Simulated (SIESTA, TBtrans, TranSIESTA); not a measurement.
## 3 layers of CaO(001) between Ta(100) leads (relaxed at zero bias, lead layers held): electron transport

A study of how the conductance of 3 layers of CaO(001) between Ta(100) leads (relaxed at zero bias, lead layers held) changes with the level of theory. The current runs along the third cell vector; the first and last atoms are layers of the leads.

Method: PBE, numerical atomic orbitals (DZP), PseudoDojo norm-conserving files converted to PSML; other levels are named step by step, in the first sound run; inputs show where later runs differ, in SIESTA 5.4.2, TranSIESTA 5.4.2 and TBtrans 5.4.2.

### Step 1. The structure

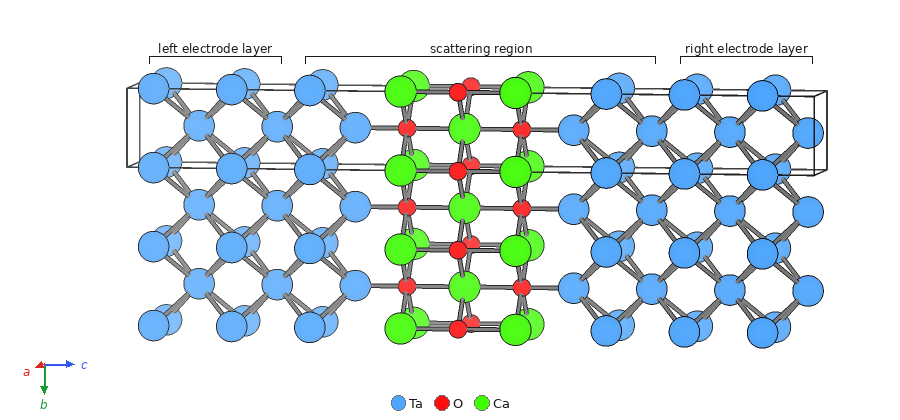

The cell as given, from the side, with the c axis across the page (tantalum blue, oxygen red, calcium green). 1×3×1 cells are drawn. Some periodic images of atoms are drawn too.

The cell holds 19 atoms: 13 Ta, 3 O and 3 Ca. Cell: a = 3.320 Å, b = 3.320 Å, c = 29.200 Å, α = 90.0°, β = 90.0°, γ = 90.0°. Regions: left electrode layer, 4 atoms (4 Ta); scattering region, 11 atoms (5 Ta, 3 O and 3 Ca); right electrode layer, 4 atoms (4 Ta). The structure's axis is c.

### Step 2. Relaxing the channel

Contact distances set the coupling to the leads, so they are relaxed before any transport step; the lead layers are held so that they stay copies of the electrode cell.

The input, RELAX.fdf:

```
SystemLabel RELAX
NumberOfAtoms 19
NumberOfSpecies 3
%block ChemicalSpeciesLabel
  1 73 Ta
  2 8 O
  3 20 Ca
%endblock ChemicalSpeciesLabel
LatticeConstant 1.0 Ang
%block LatticeVectors
  3.320000 0.000000 0.000000
  0.000000 3.320000 0.000000
  0.000000 0.000000 29.200000
%endblock LatticeVectors
AtomicCoordinatesFormat Ang
%block AtomicCoordinatesAndAtomicSpecies
  0.000000 0.000000 0.830000 1
  1.660000 1.660000 2.490000 1
  0.000000 0.000000 4.150000 1
  1.660000 1.660000 5.810000 1
  0.000000 0.000000 7.470000 1
  1.660000 1.660000 9.130000 1
  1.660000 1.660000 11.330000 2
  0.000000 0.000000 11.330000 3
  0.000000 0.000000 13.770000 2
  1.660000 1.660000 13.770000 3
  1.660000 1.660000 16.210000 2
  0.000000 0.000000 16.210000 3
  1.660000 1.660000 18.410000 1
  0.000000 0.000000 20.070000 1
  1.660000 1.660000 21.730000 1
  0.000000 0.000000 23.390000 1
  1.660000 1.660000 25.050000 1
  0.000000 0.000000 26.710000 1
  1.660000 1.660000 28.370000 1
%endblock AtomicCoordinatesAndAtomicSpecies
XC.Functional GGA
XC.Authors PBE
PAO.BasisSize DZP
PAO.EnergyShift 0.01 Ry
PAO.SplitNorm 0.15
Mesh.Cutoff 250 Ry
ElectronicTemperature 800 K
Spin non-polarized
MaxSCFIterations 70
SCF.MustConverge true
SCF.DM.Tolerance 0.001
SCF.H.Tolerance 0.01 eV
SCF.Mixer.Method Pulay
SCF.Mixer.Weight 0.05
SCF.Mixer.History 10
WriteMullikenPop 1
%block kgrid.MonkhorstPack
  6 0 0 0.0
  0 6 0 0.0
  0 0 2 0.0
%endblock kgrid.MonkhorstPack
Diag.ParallelOverK true
MD.TypeOfRun Broyden
MD.Steps 16
MD.MaxForceTol 0.08 eV/Ang
MD.MaxDispl 0.15 Ang
Geometry.Must.Converge false
WriteForces true
WriteMDXmol true
%block Geometry.Constraints
  atom [1 -- 4]
  atom [16 -- 19]
%endblock Geometry.Constraints
```

Command:

```bash
OMP_NUM_THREADS=1 mpirun -n 4 siesta RELAX.fdf > relax.out
```

Output:

```text
[set-up: chosen lines alone; mixer, timer, moment and ruler lines and repeats of a warning are left out throughout]
                           *  WELCOME TO SIESTA  *
reinit: Reading from file RELAX.fdf
reinit: System Label: RELAX
Semicore shell(s) with  8 electrons included in the valence for Ta
Semicore shell(s) with  8 electrons included in the valence for Ca
%block PAO.Basis                 # Define Basis set
# WARNING: This information might be incomplete!
Ta                    5                    # Species label, number of l-shells
 n=5   0   1                         # n, l, Nzeta
   2.856
   1.000
 n=6   0   2                         # n, l, Nzeta
   6.776      5.012
   1.000      1.000
 n=5   1   1                         # n, l, Nzeta
   3.407
   1.000
 n=6   1   1                         # n, l, Nzeta
   6.776
   1.000
 n=5   2   2                         # n, l, Nzeta
   6.057      4.231
   1.000      1.000
O                     2                    # Species label, number of l-shells
 n=2   0   2                         # n, l, Nzeta
   3.532      2.299
   1.000      1.000
 n=2   1   2 P   1                   # n, l, Nzeta, Polarization, NzetaPol
   4.300      2.782
   1.000      1.000
Ca                    4                    # Species label, number of l-shells
 n=3   0   1                         # n, l, Nzeta
   3.189
   1.000
 n=4   0   2                         # n, l, Nzeta
   8.412      6.393
   1.000      1.000
 n=3   1   1                         # n, l, Nzeta
   3.626
   1.000
 n=4   1   1                         # n, l, Nzeta
   8.412
   1.000
%endblock PAO.Basis
siesta: System type = bulk
initatomlists: Number of atoms, orbitals, and projectors:     19   313   509
redata: Spin configuration                          = none
redata: Mesh Cutoff                                 =   250.0000 Ry
redata: Max. number of SCF Iter                     =       70
Total number of electrons:   217.000000
siesta: k-grid: Number of k-points = 46
  [ 1 -- 4 ]
  [ 16 -- 19 ]
                        Begin Broyden opt. move =      0
Attempting to read DM from file... Failed...
InitMesh: MESH = 32 x 32 x 288 = 294912
InitMesh: Mesh cutoff (required, used) =   250.000   256.759 Ry
[...]
iscf     Eharris(eV)        E_KS(eV)     FreeEng(eV)     dDmax    Ef(eV) dHmax(eV)
   scf:    1   -27411.268124   -27495.823702   -27496.063160  1.465633 -2.789911 28.712672
   scf:    2   -24193.936262   -26487.815657   -26488.073743  1.412912 -2.591101246.079537
   scf:    3   -27694.317507   -27506.859603   -27507.183869  1.171723 -2.828906 29.970261
   scf:    4   -27487.945649   -27500.113549   -27500.461902  0.132168 -3.076141 39.614236
   scf:    5   -27502.212856   -27523.929897   -27524.189325  0.300121 -3.265832 14.375247
   scf:    6   -27525.823700   -27525.259360   -27525.529678  0.038859 -3.256888 12.118207
   scf:    7   -27526.023561   -27525.846106   -27526.118424  0.012428 -3.256953 11.277922
   scf:    8   -27519.734020   -27527.498648   -27527.817787  0.128860 -3.374241 10.656960
   scf:    9   -27530.163064   -27530.111271   -27530.405260  0.072370 -3.354457  2.289951
   scf:   10   -27528.206817   -27529.536526   -27529.818181  0.047134 -3.338871  5.754676
   scf:   11   -27523.886546   -27528.987878   -27529.307942  0.086459 -3.353226  7.880523
   scf:   12   -27526.018292   -27529.767334   -27530.044291  0.113718 -3.381598  5.319815
[... 142 or more further cycles, with the geometry moves between them ...]
   scf:    6   -27538.755017   -27506.745180   -27506.973842  0.040302 -3.704461 35.725169
   scf:    7   -27539.458867   -27528.247906   -27528.487613  0.071558 -3.649012 13.029877
   scf:    8   -27532.024911   -27530.719014   -27530.963494  0.038603 -3.630267  5.990040
   scf:    9   -27531.327191   -27531.352822   -27531.602621  0.026037 -3.615069  0.536271
   scf:   10   -27530.280616   -27531.009790   -27531.255637  0.023974 -3.628374  4.273740
   scf:   11   -27531.220786   -27531.125518   -27531.372023  0.002979 -3.629204  3.832261
   scf:   12   -27531.382969   -27531.360709   -27531.610203  0.018834 -3.623089  0.592443
   scf:   13   -27531.343455   -27531.358693   -27531.608084  0.004047 -3.627021  0.514799
   scf:   14   -27531.368454   -27531.367049   -27531.616497  0.002807 -3.627056  0.100388
   scf:   15   -27531.365946   -27531.366929   -27531.616444  0.000882 -3.627603  0.107174
   scf:   16   -27531.366511   -27531.367087   -27531.616628  0.000760 -3.627743  0.087511
   scf:   17   -27531.367279   -27531.367249   -27531.616761  0.000329 -3.628109  0.004112
SCF Convergence by DM+H criterion
max |DM_out - DM_in|         :     0.0003294198
max |H_out - H_in|      (eV) :     0.0041117244
SCF cycle converged after 17 iterations
[...]
siesta: E_KS(eV) =           -27531.3672
[...]
Max    0.051244    constrained
[...]
outcoor: Relaxed atomic coordinates (Ang):
[...]
siesta: Final energy (eV):
siesta:  Band Struct. =   -6210.352082
siesta:       Kinetic =    8048.638963
siesta:       Hartree =    5187.812511
siesta:         Edftu =       0.000000
siesta:       Eso     =       0.000000
siesta:    Ext. field =       0.000000
siesta:         Exch. =   -5755.373578
siesta:         Corr. =    -423.247571
siesta:     Bulk bias =       0.000000
siesta:   Exch.-corr. =   -6178.621149
siesta:  Ion-electron =  -20075.434273
siesta:       Ion-ion =  -14513.763302
siesta:       Ekinion =       0.000000
siesta: D3 dispersion =       0.000000
siesta:         Total =  -27531.367249
siesta:         Fermi =      -3.628109
siesta: Atomic forces (eV/Ang):
siesta:      1   -0.000000    0.000000    0.040351
siesta:      2    0.000000    0.000000    0.076733
siesta:      3    0.000000   -0.000000   -0.268900
siesta:      4   -0.000000    0.000000   -0.007640
siesta:      5    0.000000    0.000000    0.051244
siesta:      6   -0.000001   -0.000000   -0.043753
siesta:      7    0.000000    0.000001   -0.030501
siesta:      8   -0.000000    0.000000    0.018067
siesta:      9    0.000000    0.000000   -0.010612
siesta:     10   -0.000000    0.000000   -0.004012
siesta:     11   -0.000001   -0.000000    0.015975
siesta:     12    0.000001   -0.000000    0.006689
siesta:     13    0.000000    0.000000    0.046244
siesta:     14   -0.000000   -0.000001    0.037150
siesta:     15    0.000000    0.000000   -0.014439
siesta:     16    0.000000   -0.000000    0.216305
siesta:     17   -0.000000    0.000000   -0.089086
siesta:     18    0.000000    0.000000   -0.034388
siesta:     19    0.000000   -0.000000   -0.003251
siesta: ----------------------------------------
siesta:    Tot   -0.000000    0.000001    0.002177
[...]
WARNING: BASIS_ENTHALPY and BASIS_HARRIS_ENTHALPY files are deprecated. They will be removed in future releases.
[...]
Mulliken Atomic Populations:
Atom #   charge [q] valence [e]  Species
     1    -0.002047   13.002047  Ta
     2     0.002220   12.997780  Ta
     3    -0.014521   13.014521  Ta
     4     0.030355   12.969645  Ta
     5    -0.098675   13.098675  Ta
     6     0.002007   12.997993  Ta
     7    -0.890647    6.890647  O
     8     0.926158    9.073842  Ca
     9    -1.017248    7.017248  O
    10     1.099617    8.900383  Ca
    11    -0.889826    6.889826  O
    12     0.927428    9.072572  Ca
    13     0.004673   12.995327  Ta
    14    -0.097531   13.097531  Ta
    15     0.030760   12.969240  Ta
    16    -0.014235   13.014235  Ta
    17     0.001088   12.998912  Ta
    18    -0.001658   13.001658  Ta
    19     0.002082   12.997918  Ta
--------------------
 Total    -0.000000
[...]
Job completed
Job completed
```

Run time: 6.1 min. Hardware: 4 MPI ranks of Arm Neoverse V2, shared host; peak memory 1.1 GiB.

Step by step:

```csv
step,energy less that of the first step (eV)
1,0.0000
2,-0.3572
3,-0.6719
4,-0.6976
5,-0.7441
6,-0.7570
7,-0.7599
8,-0.7631
```

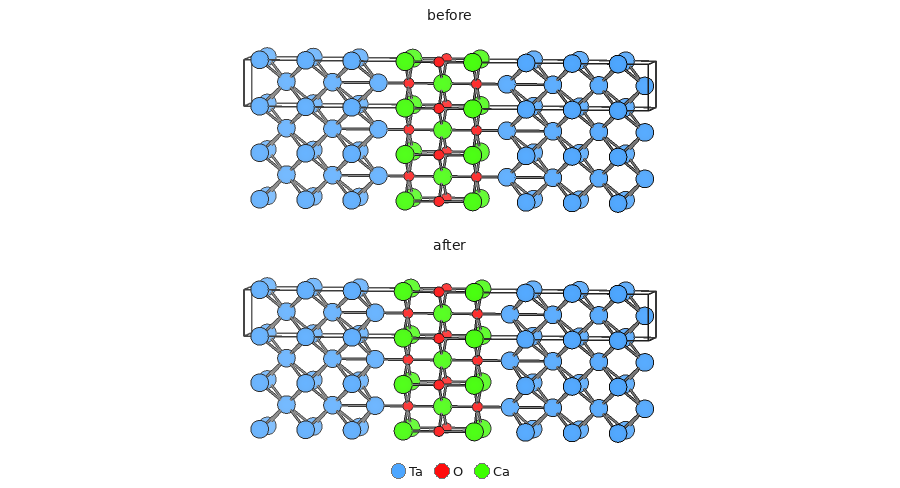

The structure before and after the relaxation, drawn at the same scale.

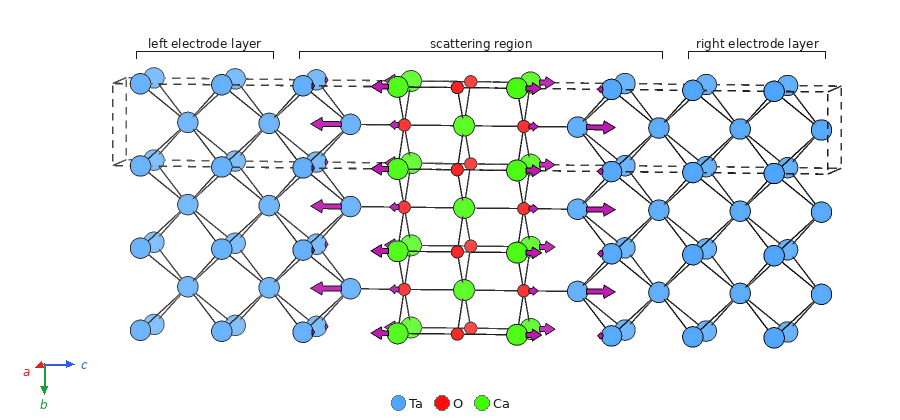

Displacements in the relaxation, exaggerated; the longest in the cell stands for 0.23 Å. 1×3×1 cells are drawn. Some periodic images of atoms are drawn too.

The atoms that moved most (Å):

```
atom     dx     dy      dz  length
 Ta6  0.000  0.000  -0.234   0.234
Ta13  0.000  0.000   0.218   0.218
 Ca8  0.000  0.000  -0.135   0.135
Ca12  0.000  0.000   0.120   0.120
  O7  0.000  0.000  -0.074   0.074
 O11  0.000  0.000   0.071   0.071
Ta14  0.000  0.000  -0.042   0.042
 Ta5  0.000  0.000   0.025   0.025
```

Final coordinates:

```cif
data_structure
_symmetry_space_group_name_H-M 'P 1'
_symmetry_Int_Tables_number 1
_cell_length_a 3.3200
_cell_length_b 3.3200
_cell_length_c 29.2000
_cell_angle_alpha 90.000
_cell_angle_beta 90.000
_cell_angle_gamma 90.000
_cell_volume 321.85
loop_
_atom_site_label
_atom_site_type_symbol
_atom_site_fract_x
_atom_site_fract_y
_atom_site_fract_z
_atom_site_occupancy
Ta1 Ta 0.00000 0.00000 0.02842 1
Ta2 Ta 0.50000 0.50000 0.08527 1
Ta3 Ta 0.00000 0.00000 0.14212 1
Ta4 Ta 0.50000 0.50000 0.19897 1
Ta5 Ta 0.00000 0.00000 0.25668 1
Ta6 Ta 0.50000 0.50000 0.30467 1
O7 O 0.50000 0.50000 0.38549 1
Ca8 Ca 0.00000 0.00000 0.38338 1
O9 O 0.00000 0.00000 0.47163 1
Ca10 Ca 0.50000 0.50000 0.47141 1
O11 O 0.50000 0.50000 0.55758 1
Ca12 Ca 0.00000 0.00000 0.55925 1
Ta13 Ta 0.50000 0.50000 0.63795 1
Ta14 Ta 0.00000 0.00000 0.68588 1
Ta15 Ta 0.50000 0.50000 0.74398 1
Ta16 Ta 0.00000 0.00000 0.80103 1
Ta17 Ta 0.50000 0.50000 0.85788 1
Ta18 Ta 0.00000 0.00000 0.91473 1
Ta19 Ta 0.50000 0.50000 0.97158 1
```

Numbers from this step:

* free energy: -27531.6168 eV
* Fermi energy: -3.628 eV
* orbitals: 313
* largest force component on a free atom: 0.05124 eV/Å
* geometry steps: 9

The path lists 8 of the run's 9 geometries; the energy of the last one is missing from the table. From the first geometry to the last the energy changes by -0.767 eV.

### Step 3. Bulk run of the lead

This step: PBE, numerical atomic orbitals (DZP), PseudoDojo norm-conserving files converted to PSML; periodic bulk run (SIESTA 5.4.2).

System of this step: principal layer of the lead. The structure is cubic, space group Im-3m (No. 229). Conventional cell: a = 3.320 Å, b = 3.320 Å, c = 3.320 Å, α = 90.00°, β = 90.00°, γ = 90.00°. Nearest to Ta lie 8 Ta at 2.88 Å.

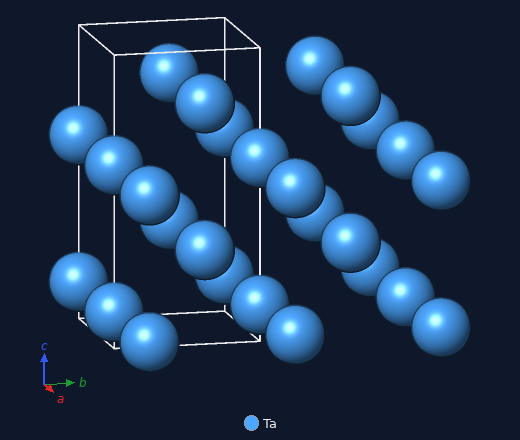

The cell of this step (tantalum blue). 2×2×1 cells are drawn. Some periodic images of atoms are drawn too.

The half-infinite leads enter through self-energies, which come from the Hamiltonian of one bulk principal layer. This run also gives the lead's Fermi level, to which the junction is matched.

The input, ELEC.fdf:

```
SystemLabel ELEC
NumberOfAtoms 4
NumberOfSpecies 3
%block ChemicalSpeciesLabel
  1 73 Ta
  2 8 O
  3 20 Ca
%endblock ChemicalSpeciesLabel
LatticeConstant 1.0 Ang
%block LatticeVectors
  3.320000 0.000000 0.000000
  0.000000 3.320000 0.000000
  0.000000 0.000000 6.640000
%endblock LatticeVectors
AtomicCoordinatesFormat Ang
%block AtomicCoordinatesAndAtomicSpecies
  0.000000 0.000000 0.830000 1
  1.660000 1.660000 2.490000 1
  0.000000 0.000000 4.150000 1
  1.660000 1.660000 5.810000 1
%endblock AtomicCoordinatesAndAtomicSpecies
XC.Functional GGA
XC.Authors PBE
PAO.BasisSize DZP
PAO.EnergyShift 0.01 Ry
PAO.SplitNorm 0.15
Mesh.Cutoff 300 Ry
ElectronicTemperature 300 K
Spin non-polarized
MaxSCFIterations 200
SCF.MustConverge true
SCF.DM.Tolerance 0.0001
SCF.H.Tolerance 0.001 eV
SCF.Mixer.Method Pulay
SCF.Mixer.Weight 0.05
SCF.Mixer.History 10
WriteMullikenPop 1
%block kgrid.MonkhorstPack
  8 0 0 0.0
  0 8 0 0.0
  0 0 14 0.0
%endblock kgrid.MonkhorstPack
Diag.ParallelOverK true
TS.HS.Save true
TS.DE.Save true
```

Command:

```bash
OMP_NUM_THREADS=1 mpirun -n 4 siesta ELEC.fdf > dzp.lead.out
```

Output:

```text
[set-up: chosen lines alone; mixer, timer, moment and ruler lines and repeats of a warning are left out throughout]
                           *  WELCOME TO SIESTA  *
reinit: Reading from file ELEC.fdf
reinit: System Label: ELEC
Semicore shell(s) with  8 electrons included in the valence for Ta
Semicore shell(s) with  8 electrons included in the valence for Ca
%block PAO.Basis                 # Define Basis set
# WARNING: This information might be incomplete!
Ta                    5                    # Species label, number of l-shells
 n=5   0   1                         # n, l, Nzeta
   2.856
   1.000
 n=6   0   2                         # n, l, Nzeta
   6.776      5.012
   1.000      1.000
 n=5   1   1                         # n, l, Nzeta
   3.407
   1.000
 n=6   1   1                         # n, l, Nzeta
   6.776
   1.000
 n=5   2   2                         # n, l, Nzeta
   6.057      4.231
   1.000      1.000
O                     2                    # Species label, number of l-shells
 n=2   0   2                         # n, l, Nzeta
   3.532      2.299
   1.000      1.000
 n=2   1   2 P   1                   # n, l, Nzeta, Polarization, NzetaPol
   4.300      2.782
   1.000      1.000
Ca                    4                    # Species label, number of l-shells
 n=3   0   1                         # n, l, Nzeta
   3.189
   1.000
 n=4   0   2                         # n, l, Nzeta
   8.412      6.393
   1.000      1.000
 n=3   1   1                         # n, l, Nzeta
   3.626
   1.000
 n=4   1   1                         # n, l, Nzeta
   8.412
   1.000
%endblock PAO.Basis
siesta: System type = bulk
initatomlists: Number of atoms, orbitals, and projectors:      4    76   128
redata: Spin configuration                          = none
redata: Mesh Cutoff                                 =   300.0000 Ry
redata: Max. number of SCF Iter                     =      200
Total number of electrons:    52.000000
siesta: k-grid: Number of k-points = 488
Attempting to read DM from file... Failed...
InitMesh: MESH = 36 x 36 x 72 = 93312
InitMesh: Mesh cutoff (required, used) =   300.000   324.961 Ry
[...]
iscf     Eharris(eV)        E_KS(eV)     FreeEng(eV)     dDmax    Ef(eV) dHmax(eV)
   scf:    1    -7079.882229    -7080.986430    -7080.995951  0.721360 -2.813639  5.249567
   scf:    2    -7081.614792    -7081.302763    -7081.312344  0.018899 -2.862036  4.854755
   scf:    3    -7084.345432    -7083.163192    -7083.175221  0.196154 -3.539033  0.037239
   scf:    4    -7083.164395    -7083.163971    -7083.176014  0.003818 -3.524208  0.073413
   scf:    5    -7083.165109    -7083.164562    -7083.176631  0.010390 -3.538685  0.011110
   scf:    6    -7083.164573    -7083.164568    -7083.176637  0.000229 -3.539358  0.008370
   scf:    7    -7083.164569    -7083.164569    -7083.176640  0.001043 -3.542762  0.001549
mix: Pulay -- inversion failed, > SVD [rank/size] 3 / 6
   scf:    8    -7083.164570    -7083.164570    -7083.176641  0.000106 -3.542356  0.000254
   scf:    9    -7083.164570    -7083.164570    -7083.176641  0.000009 -3.542322  0.000135
SCF Convergence by DM+H criterion
max |DM_out - DM_in|         :     0.0000092798
max |H_out - H_in|      (eV) :     0.0001352086
SCF cycle converged after 9 iterations
[...]
siesta: E_KS(eV) =            -7083.1646
[...]
Max    0.000000    constrained
[...]
siesta: Final energy (eV):
siesta:  Band Struct. =   -1572.855929
siesta:       Kinetic =    1859.616721
siesta:       Hartree =     801.902644
siesta:         Edftu =       0.000000
siesta:       Eso     =       0.000000
siesta:    Ext. field =       0.000000
siesta:         Exch. =   -1497.572097
siesta:         Corr. =    -111.235603
siesta:     Bulk bias =       0.000000
siesta:   Exch.-corr. =   -1608.807700
siesta:  Ion-electron =   -3929.164748
siesta:       Ion-ion =   -4206.711487
siesta:       Ekinion =       0.000000
siesta: D3 dispersion =       0.000000
siesta:         Total =   -7083.164570
siesta:         Fermi =      -3.542322
[...]
WARNING: BASIS_ENTHALPY and BASIS_HARRIS_ENTHALPY files are deprecated. They will be removed in future releases.
[...]
Mulliken Atomic Populations:
Atom #   charge [q] valence [e]  Species
     1    -0.000000   13.000000  Ta
     2    -0.000000   13.000000  Ta
     3     0.000000   13.000000  Ta
     4     0.000000   13.000000  Ta
--------------------
 Total     0.000000
[...]
Job completed
Job completed
```

It took 12 s on 4 MPI ranks; peak memory 0.76 GiB.

This step gave:

```yaml
free_energy: -7083.1766 eV
fermi_energy: -3.542 eV
orbitals: 76
largest_coupling_past_the_next_principal_layer: 0 eV
```

SIESTA lists orbital radii in bohr. The longest on the lead's atoms, 6.78 bohr, is 3.59 Å, so two such orbitals overlap up to 7.17 Å; the nearest atoms of layers two apart are 8.63 Å apart. The projectors of the pseudopotentials let the Hamiltonian reach a little farther than the overlap.

A principal layer may touch only the next one. The stored Hamiltonian has no element past the next layer.

[end of part 1 of 4]

[Logs are printed without paths, hosts, clocks, repeated set-up lines and the standing remarks that a program may print on its own settings, such as how far it seeks lower states.]

[Hosts, paths, dates, database ids (printed as entryN), source tags and the programs' standing remarks are cut or masked in the printed files.]

[The hand estimate by Mott's formula is printed only where it lies within 25 % of the full integral.]
